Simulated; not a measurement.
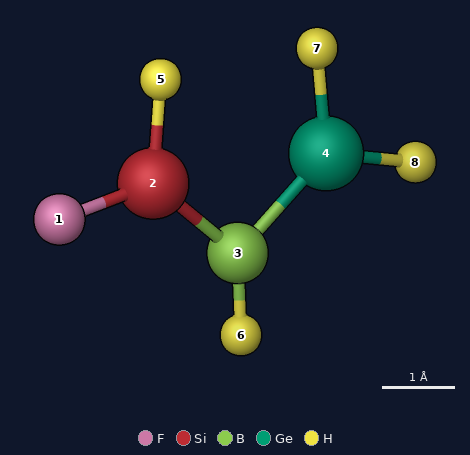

Figure 1. The starting structure (ball-and-stick view, seen at a tilt; atoms are numbered from 1 in the order of the input). Sticks mark near contacts.

## Geometry relaxation, with input and output: GeBSiH4F

System: GeBSiH4F.
Method: HF/STO-3G, RHF.

The geometry comes from this level: PBE0-D4/def2-TZVP. Figures and captions count atoms from 1; the log counts them from 0 in places.

**The input**
```yaml
crystal:
  periodic: [false, false, false]
  atoms:
    - {symbol: F, position_ang: [-2.802200, -0.097000, 1.042600]}
    - {symbol: Si, position_ang: [-1.254200, -0.152100, 0.669600]}
    - {symbol: B, position_ang: [-0.400100, 0.469700, -0.853200]}
    - {symbol: Ge, position_ang: [1.417000, -0.002300, -0.444500]}
    - {symbol: H, position_ang: [-0.596000, -0.820500, 1.814600]}
    - {symbol: H, position_ang: [-0.786100, 1.014100, -1.834400]}
    - {symbol: H, position_ang: [1.843400, -0.708900, 0.852500]}
    - {symbol: H, position_ang: [2.670300, 0.239800, -1.303100]}
basis:
  gaussian: {orbitals: STO-3G}
relax: {f_tol: 0.002}
total_charge: 0
hamiltonian: {xc: hf}
output: {orbitals: {seedname: orbitals}}
```

Machine: 1 thread of Arm Neoverse N1, 112 GiB of memory available, shared host.

Launched with:
```bash
dft run input.yaml --threads 1 --pin off --max-ram 3480MiB --events-out events.jsonl --progress --plain --runs-dir runs
```

**Output**
```
The last accepted step is kept in runs//last_step.txt (removed where the run ends without a failure and the disk answers)
Functional definition: HF
  name "HF"
  exchange = exact_x
  correlation = 0
510 factors; integrals over basis functions are off by at most 1.6e-5 eV
mean field evaluation 1: about -66992.0115 eV, gradient 2.1e1 eV
mean field evaluation 2: about -66992.0531 eV, gradient 2.1e1 eV
mean field evaluation 4: about -66994.2973 eV, gradient 1.6e0 eV
mean field evaluation 8: about -66994.3164 eV, gradient 4.5e-2 eV
mean field -66994.31644621 eV, -2461.9957190195 hartree, gradient 7.2e-5 eV, S^2 0.000000; 0 other end points of the search recorded, 0 dependent functions left out
the calculation of the forces begins
reference -66994.31644621 eV, -2461.9957190195 hartree; 32, 32 occupied and 9, 9 virtual orbitals, 510 factors
relax step   1: F+E_penalty+E_count = -66994.31644621 eV  Δ(F+E_penalty+E_count) = +0.000e0 eV  max|allowed force component| = 2.892e0 eV/Å  Δτ_max = 0.0000 Å  (24 SCF iters, accepted)
these checks for a lower state are left out or cut short: starts, cluster_reference, orbital_swaps, neighbouring_geometries, increment
510 factors; integrals over basis functions are off by at most 1.8e-5 eV
mean field evaluation 16: about -66995.0837 eV, gradient 7.9e-5 eV
mean field -66995.08365682 eV, -2462.0239134895 hartree, gradient 7.9e-5 eV, S^2 0.000000; 0 other end points of the search recorded, 0 dependent functions left out
the calculation of the forces begins
reference -66995.08365682 eV, -2462.0239134895 hartree; 32, 32 occupied and 9, 9 virtual orbitals, 510 factors
relax step   2: F+E_penalty+E_count = -66995.08365682 eV  Δ(F+E_penalty+E_count) = -7.672e-1 eV  max|allowed force component| = 1.845e0 eV/Å  Δτ_max = 0.1740 Å  (29 SCF iters, accepted)
these checks for a lower state are left out or cut short: starts, cluster_reference, orbital_swaps, neighbouring_geometries, increment
510 factors; integrals over basis functions are off by at most 2.2e-5 eV
mean field -66995.19332112 eV, -2462.0279435781 hartree, gradient 7.8e-5 eV, S^2 0.000000; 0 other end points of the search recorded, 0 dependent functions left out
the calculation of the forces begins
reference -66995.19332112 eV, -2462.0279435781 hartree; 32, 32 occupied and 9, 9 virtual orbitals, 510 factors
relax step   3: F+E_penalty+E_count = -66995.19332112 eV  Δ(F+E_penalty+E_count) = -1.097e-1 eV  max|allowed force component| = 3.615e-1 eV/Å  Δτ_max = 0.0894 Å  (29 SCF iters, accepted)
these checks for a lower state are left out or cut short: starts, cluster_reference, orbital_swaps, neighbouring_geometries, increment
510 factors; integrals over basis functions are off by at most 2.5e-5 eV
mean field -66995.20594171 eV, -2462.0284073762 hartree, gradient 7.8e-5 eV, S^2 0.000000; 0 other end points of the search recorded, 0 dependent functions left out
the calculation of the forces begins
reference -66995.20594171 eV, -2462.0284073762 hartree; 32, 32 occupied and 9, 9 virtual orbitals, 510 factors
relax step   4: F+E_penalty+E_count = -66995.20594171 eV  Δ(F+E_penalty+E_count) = -1.262e-2 eV  max|allowed force component| = 1.510e-1 eV/Å  Δτ_max = 0.0568 Å  (23 SCF iters, accepted)
these checks for a lower state are left out or cut short: starts, cluster_reference, orbital_swaps, neighbouring_geometries, increment
510 factors; integrals over basis functions are off by at most 2.5e-5 eV
mean field evaluation 32: about -66995.2074 eV, gradient 7.8e-5 eV
mean field -66995.20744087 eV, -2462.0284624695 hartree, gradient 7.8e-5 eV, S^2 0.000000; 0 other end points of the search recorded, 0 dependent functions left out
the calculation of the forces begins
reference -66995.20744087 eV, -2462.0284624695 hartree; 32, 32 occupied and 9, 9 virtual orbitals, 510 factors
relax step   5: F+E_penalty+E_count = -66995.20744087 eV  Δ(F+E_penalty+E_count) = -1.499e-3 eV  max|allowed force component| = 9.213e-2 eV/Å  Δτ_max = 0.0152 Å  (24 SCF iters, accepted)
these checks for a lower state are left out or cut short: starts, cluster_reference, orbital_swaps, neighbouring_geometries, increment
510 factors; integrals over basis functions are off by at most 2.7e-5 eV
mean field -66995.21054222 eV, -2462.0285764418 hartree, gradient 7.8e-5 eV, S^2 0.000000; 0 other end points of the search recorded, 0 dependent functions left out
the calculation of the forces begins
reference -66995.21054222 eV, -2462.0285764418 hartree; 32, 32 occupied and 9, 9 virtual orbitals, 510 factors
relax step   6: F+E_penalty+E_count = -66995.21054222 eV  Δ(F+E_penalty+E_count) = -3.101e-3 eV  max|allowed force component| = 3.441e-2 eV/Å  Δτ_max = 0.0531 Å  (23 SCF iters, accepted)
these checks for a lower state are left out or cut short: starts, cluster_reference, orbital_swaps, neighbouring_geometries, increment
510 factors; integrals over basis functions are off by at most 2.7e-5 eV
mean field -66995.21080699 eV, -2462.0285861720 hartree, gradient 7.9e-5 eV, S^2 0.000000; 0 other end points of the search recorded, 0 dependent functions left out
the calculation of the forces begins
reference -66995.21080699 eV, -2462.0285861720 hartree; 32, 32 occupied and 9, 9 virtual orbitals, 510 factors
relax step   7: F+E_penalty+E_count = -66995.21080699 eV  Δ(F+E_penalty+E_count) = -2.648e-4 eV  max|allowed force component| = 3.093e-2 eV/Å  Δτ_max = 0.0148 Å  (24 SCF iters, accepted)
these checks for a lower state are left out or cut short: starts, cluster_reference, orbital_swaps, neighbouring_geometries, increment
510 factors; integrals over basis functions are off by at most 2.7e-5 eV
mean field -66995.21100112 eV, -2462.0285933061 hartree, gradient 7.9e-5 eV, S^2 0.000000; 0 other end points of the search recorded, 0 dependent functions left out
the calculation of the forces begins
reference -66995.21100112 eV, -2462.0285933061 hartree; 32, 32 occupied and 9, 9 virtual orbitals, 510 factors
relax step   8: F+E_penalty+E_count = -66995.21100112 eV  Δ(F+E_penalty+E_count) = -1.941e-4 eV  max|allowed force component| = 7.510e-3 eV/Å  Δτ_max = 0.0080 Å  (24 SCF iters, accepted)
these checks for a lower state are left out or cut short: starts, cluster_reference, orbital_swaps, neighbouring_geometries, increment
510 factors; integrals over basis functions are off by at most 2.7e-5 eV
mean field -66995.21098214 eV, -2462.0285926086 hartree, gradient 7.9e-5 eV, S^2 0.000000; 0 other end points of the search recorded, 0 dependent functions left out
the calculation of the forces begins
reference -66995.21098214 eV, -2462.0285926086 hartree; 32, 32 occupied and 9, 9 virtual orbitals, 510 factors
relax step   9: F+E_penalty+E_count = -66995.21098214 eV  Δ(F+E_penalty+E_count) = +1.898e-5 eV  max|allowed force component| = 1.589e-2 eV/Å  Δτ_max = 0.0021 Å  (25 SCF iters, rejected (line search))
these checks for a lower state are left out or cut short: starts, cluster_reference, orbital_swaps, neighbouring_geometries, increment
510 factors; integrals over basis functions are off by at most 2.7e-5 eV
mean field -66995.21100719 eV, -2462.0285935294 hartree, gradient 7.9e-5 eV, S^2 0.000000; 0 other end points of the search recorded, 0 dependent functions left out
the calculation of the forces begins
reference -66995.21100719 eV, -2462.0285935294 hartree; 32, 32 occupied and 9, 9 virtual orbitals, 510 factors
relax step  10: F+E_penalty+E_count = -66995.21100719 eV  Δ(F+E_penalty+E_count) = -6.077e-6 eV  max|allowed force component| = 1.711e-3 eV/Å  Δτ_max = 0.0010 Å  (25 SCF iters, accepted)
510 factors; integrals over basis functions are off by at most 2.7e-5 eV
mean field evaluation 64: about -66992.9784 eV, gradient 2.2e1 eV
```

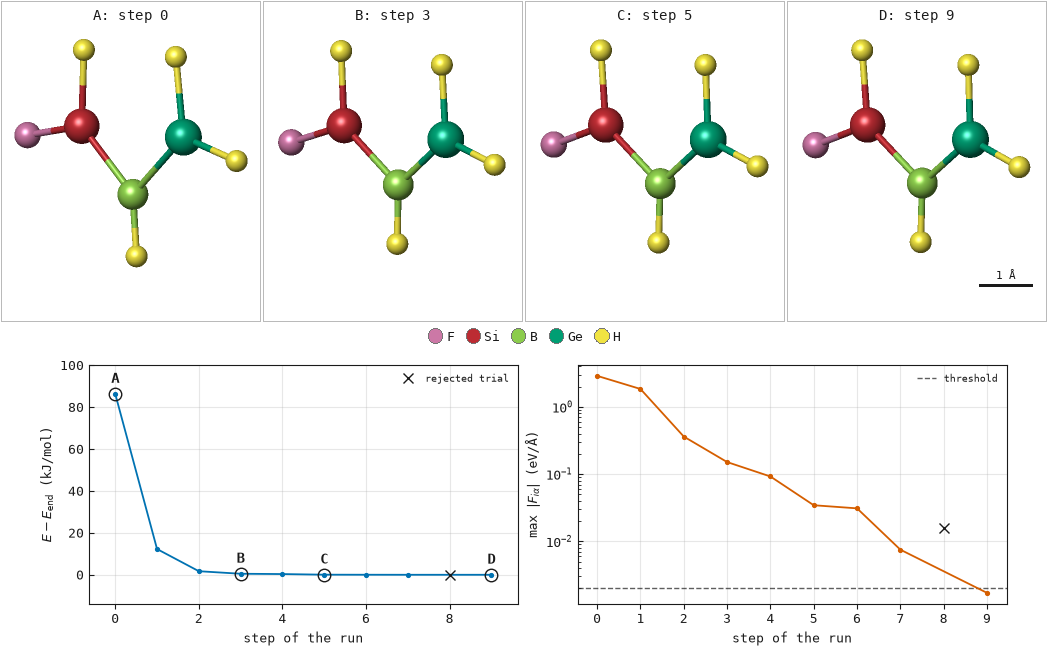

Figure 2. Frames of the relaxation (ball-and-stick view, seen at a tilt) above the curves, on which the letters mark them (the first geometry is step 0 here and step 1 in the log).

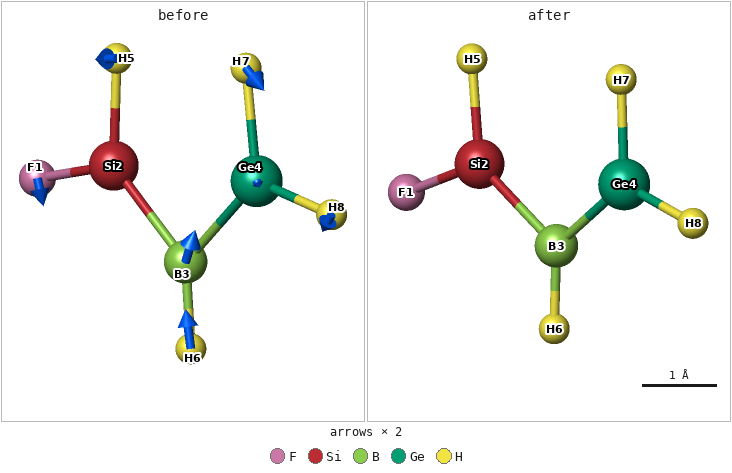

Figure 3. Before (left) and after (right) the relaxation, at one scale (ball-and-stick view, seen at a tilt). The blue arrows give the displacements, magnified 2 times. H6 moves most after the best rigid fit: 0.27 Å. By element the largest moves are H 0.27 Å, B 0.25 Å, F 0.20 Å, Ge 0.05 Å, Si 0.02 Å. Among the contacts that change: B3–Ge4 1.921 → 1.698 Å, Ge4–H7 1.537 → 1.431 Å, Si2–H5 1.480 → 1.431 Å, B3–H6 1.187 → 1.145 Å. Among the angles that change: Si2–B3–H6 133.1° → 118.6°, Si2–B3–Ge4 100.3° → 112.8°, Ge4–B3–H6 126.6° → 128.7°. The energy falls by 86.3 kJ/mol in 9 geometry steps. The largest force component goes from 2.9 to 0.0017 eV/Å. The line search rejected the trial step at point 8 (counted from 0) and went back. (Atoms are counted from 1 in the order of the input.)

```
mean field -66995.21100719 eV, -2462.0285935294 hartree, gradient 7.9e-5 eV, S^2 0.000000; 1 other end points of the search recorded, 0 dependent functions left out
the calculation of the forces begins
reference -66995.21100719 eV, -2462.0285935294 hartree; 32, 32 occupied and 9, 9 virtual orbitals, 510 factors
Total energy: -66995.21100719 eV, -2462.0285935294 hartree
Atom 0 at    -2.827308    -0.004801     0.874502 Å, force    -0.000244    -0.000198    -0.000359 eV/Å
Atom 1 at    -1.246063    -0.165253     0.689077 Å, force     0.000488    -0.001308     0.001504 eV/Å
Atom 2 at    -0.217706     0.370245    -0.712422 Å, force     0.001251     0.000697    -0.001711 eV/Å
Atom 3 at     1.428761     0.018542    -0.491043 Å, force    -0.001434     0.000420     0.000942 eV/Å
Atom 4 at    -0.803906    -0.823420     1.879735 Å, force    -0.000605     0.000755    -0.000157 eV/Å
Atom 5 at    -0.725686     0.887459    -1.598808 Å, force    -0.000019     0.000197     0.000480 eV/Å
Atom 6 at     1.957336    -0.635617     0.667145 Å, force     0.000559    -0.000024    -0.000599 eV/Å
Atom 7 at     2.526670     0.295646    -1.364086 Å, force     0.000004    -0.000539    -0.000100 eV/Å
Dipole moment:    -0.085799    -0.206034     0.440925 e Å
```

**Trajectory as extended XYZ (Å, eV, eV/Å), 10 frames, from step=1 to step=10**
```
8
Properties=species:S:1:pos:R:3:forces:R:3 step=1 energy=-66994.31645
F    -2.8022   -0.0970    1.0426   -0.6072   0.0056   0.1814
Si   -1.2542   -0.1521    0.6696    1.3927   0.0096  -0.4633
B    -0.4001    0.4697   -0.8532    2.8925  -1.0217   1.2013
Ge    1.4170   -0.0023   -0.4445   -0.9069   0.3651  -0.4605
H    -0.5960   -0.8205    1.8146   -0.6346   0.6586  -1.1307
H    -0.7861    1.0141   -1.8344    0.1339  -0.6499   1.2743
H     1.8434   -0.7089    0.8525   -0.5892   1.0002  -1.8415
H     2.6703    0.2398   -1.3031   -1.6812  -0.3676   1.2391
8
Properties=species:S:1:pos:R:3:forces:R:3 step=2 energy=-66995.08366
F    -2.8272   -0.0604    0.9792   -0.0288   0.0051  -0.0038
Si   -1.2566   -0.1559    0.6750    0.2530   0.1584  -0.3917
B    -0.3014    0.4100   -0.7639    1.8446  -0.3591   0.1806
Ge    1.4331    0.0169   -0.4882   -1.6575   0.2979  -0.1109
H    -0.6749   -0.8026    1.8017   -0.0692  -0.0744   0.1706
H    -0.7417    0.9345   -1.6861   -0.1605  -0.0655   0.1766
H     1.8576   -0.6386    0.7060    0.0201  -0.0221   0.0358
H     2.6032    0.2388   -1.2796   -0.2016   0.0598  -0.0573
8
Properties=species:S:1:pos:R:3:forces:R:3 step=3 energy=-66995.19332
F    -2.7966   -0.0447    0.9327    0.1564  -0.0110  -0.0158
Si   -1.2179   -0.1563    0.6693   -0.3615   0.0160   0.0444
B    -0.2398    0.3957   -0.7495    0.1274   0.0540  -0.1622
Ge    1.3947    0.0171   -0.4787   -0.1183   0.0407  -0.0272
H    -0.6890   -0.8094    1.8226   -0.0432  -0.0284   0.0795
H    -0.7139    0.9135   -1.6536   -0.1108  -0.0117   0.0744
H     1.8326   -0.6379    0.7079    0.1635  -0.0638   0.0852
H     2.5220    0.2648   -1.3066    0.1865   0.0042  -0.0784
8
Properties=species:S:1:pos:R:3:forces:R:3 step=4 energy=-66995.20594
F    -2.8121   -0.0309    0.9166    0.0958  -0.0050  -0.0427
Si   -1.2335   -0.1616    0.6714   -0.1510   0.0041   0.1169
B    -0.2331    0.3868   -0.7389    0.0876   0.0241  -0.0571
Ge    1.4081    0.0200   -0.4845   -0.0198  -0.0128  -0.0024
H    -0.7325   -0.8132    1.8413   -0.0378  -0.0114   0.0125
H    -0.7269    0.9075   -1.6302   -0.0371  -0.0109   0.0012
H     1.8875   -0.6347    0.6939    0.0319  -0.0122   0.0009
H     2.5345    0.2690   -1.3256    0.0305   0.0242  -0.0292
8
Properties=species:S:1:pos:R:3:forces:R:3 step=5 energy=-66995.20744
F    -2.8120   -0.0243    0.9030    0.0402  -0.0093   0.0100
Si   -1.2326   -0.1610    0.6774   -0.0921  -0.0011   0.0227
B    -0.2313    0.3829   -0.7349    0.0672   0.0206  -0.0489
Ge    1.4110    0.0204   -0.4856   -0.0189  -0.0079  -0.0121
H    -0.7400   -0.8131    1.8502   -0.0486  -0.0100   0.0307
H    -0.7320    0.9009   -1.6246   -0.0146  -0.0039   0.0157
H     1.8947   -0.6415    0.6867    0.0352  -0.0015   0.0130
H     2.5343    0.2783   -1.3281    0.0316   0.0130  -0.0311
8
Properties=species:S:1:pos:R:3:forces:R:3 step=6 energy=-66995.21054
F    -2.8206   -0.0087    0.8822   -0.0090  -0.0006   0.0025
Si   -1.2405   -0.1659    0.6854    0.0084   0.0014   0.0107
B    -0.2210    0.3742   -0.7214   -0.0092  -0.0148   0.0115
Ge    1.4238    0.0181   -0.4935    0.0344   0.0054   0.0177
H    -0.7868   -0.8206    1.8742   -0.0112   0.0041  -0.0152
H    -0.7348    0.8912   -1.6046    0.0166   0.0004  -0.0050
H     1.9360   -0.6375    0.6730   -0.0016   0.0090  -0.0256
H     2.5360    0.2918   -1.3512   -0.0284  -0.0049   0.0034
8
Properties=species:S:1:pos:R:3:forces:R:3 step=7 energy=-66995.21081
F    -2.8240   -0.0030    0.8788   -0.0024   0.0035  -0.0029
Si   -1.2434   -0.1644    0.6885    0.0072  -0.0140  -0.0073
B    -0.2186    0.3697   -0.7175   -0.0148   0.0053   0.0309
Ge    1.4281    0.0222   -0.4915    0.0113  -0.0287  -0.0010
H    -0.8000   -0.8267    1.8768    0.0026   0.0110  -0.0064
H    -0.7314    0.8867   -1.6011    0.0116   0.0028  -0.0081
H     1.9492   -0.6353    0.6692   -0.0011   0.0128  -0.0101
H     2.5322    0.2937   -1.3593   -0.0144   0.0073   0.0049
8
Properties=species:S:1:pos:R:3:forces:R:3 step=8 energy=-66995.21100
F    -2.8268   -0.0044    0.8748   -0.0029  -0.0016   0.0006
Si   -1.2457   -0.1655    0.6888   -0.0034  -0.0003   0.0075
B    -0.2181    0.3706   -0.7126    0.0068  -0.0005  -0.0070
Ge    1.4284    0.0187   -0.4907   -0.0012  -0.0005  -0.0013
H    -0.8032   -0.8240    1.8793   -0.0011   0.0020  -0.0027
H    -0.7258    0.8874   -1.5994    0.0005  -0.0002   0.0041
H     1.9569   -0.6353    0.6675   -0.0008  -0.0003   0.0006
H     2.5264    0.2952   -1.3636    0.0022   0.0013  -0.0018
8
Properties=species:S:1:pos:R:3:forces:R:3 step=9 energy=-66995.21098 accepted=F
F    -2.8272   -0.0051    0.8743   -0.0012   0.0021   0.0017
Si   -1.2459   -0.1652    0.6890   -0.0020  -0.0072   0.0008
B    -0.2181    0.3686   -0.7134    0.0053   0.0159   0.0035
Ge    1.4285    0.0180   -0.4912   -0.0004   0.0010   0.0007
H    -0.8035   -0.8227    1.8800   -0.0010   0.0007  -0.0015
H    -0.7256    0.8889   -1.5983   -0.0011  -0.0100  -0.0028
H     1.9572   -0.6356    0.6672   -0.0007  -0.0028  -0.0010
H     2.5266    0.2959   -1.3636    0.0011   0.0002  -0.0015
8
Properties=species:S:1:pos:R:3:forces:R:3 step=10 energy=-66995.21101
F    -2.8273   -0.0048    0.8745   -0.0002  -0.0002  -0.0004
Si   -1.2461   -0.1653    0.6891    0.0005  -0.0013   0.0015
B    -0.2177    0.3702   -0.7124    0.0013   0.0007  -0.0017
Ge    1.4288    0.0185   -0.4910   -0.0014   0.0004   0.0009
H    -0.8039   -0.8234    1.8797   -0.0006   0.0008  -0.0002
H    -0.7257    0.8875   -1.5988    0.0000   0.0002   0.0005
H     1.9573   -0.6356    0.6671    0.0006   0.0000  -0.0006
H     2.5267    0.2956   -1.3641    0.0000  -0.0005  -0.0001
```

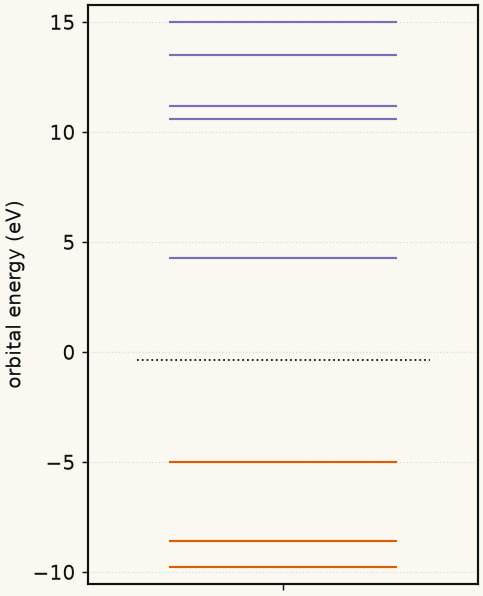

Figure 4. Orbital energies near the frontier; the dotted line parts filled from empty levels, and levels within 0.02 eV of each other stand side by side. Highest filled −4.99 eV, lowest empty 4.28 eV, 9.27 eV apart.

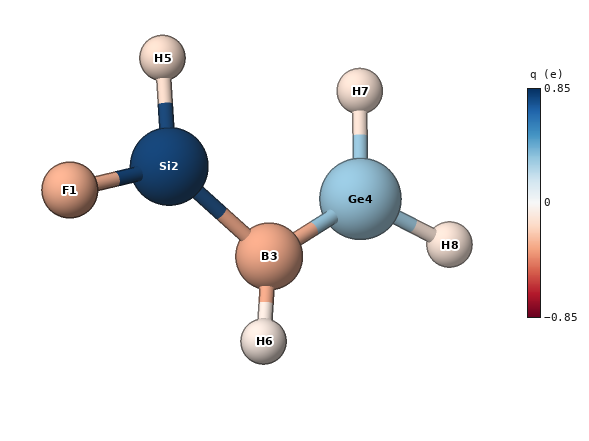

Figure 5. Mulliken charges, as the colour of each atom (ball-and-stick view, seen at a tilt; atoms are numbered from 1 in the order of the input; Mulliken charges depend strongly on the basis). By element: F −0.30, Si +0.81, B −0.34, Ge +0.36 and H −0.16 to −0.08 e.

**Key numbers**

```json
{"quantity": "outcome", "value": "converged"}
{"quantity": "total energy", "value": "−2462.028594 hartree"}
{"quantity": "basis functions", "value": "41"}
{"quantity": "largest force", "value": "0.002 eV/Å"}
{"quantity": "SCF solution under orbital rotations", "value": "stable"}
{"quantity": "HOMO", "value": "−4.99 eV"}
{"quantity": "LUMO", "value": "4.28 eV"}
{"quantity": "dipole moment", "value": "2.37 D"}
{"quantity": "wall time", "value": "23 s"}
{"quantity": "peak memory", "value": "0.13 GiB"}
```
